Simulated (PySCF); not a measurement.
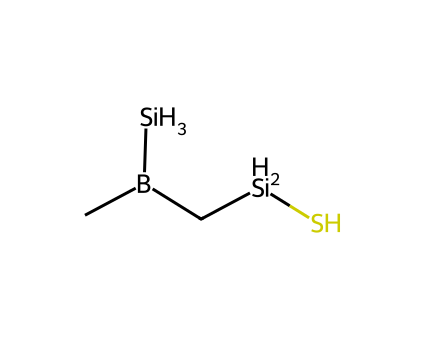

Computed geometry: GFN2-xTB optimisation. No frequency run is at hand to confirm it as a minimum. Properties computed with B3LYP/pcJ-1, gas phase (PySCF 2.14.0).

**Estimate the dipole moment.**

2.11 D.

The geometry is semi-empirical. Around B, Si such bond lengths and angles can be off by a tenth of an ångström or more and by several degrees, and values that hang on the shape move with them.

Time and hardware: the B3LYP/pcJ-1 indirect spin-spin coupling run behind this needed 1.8 min (wall time) on one thread of Arm Neoverse V2. Shared host.
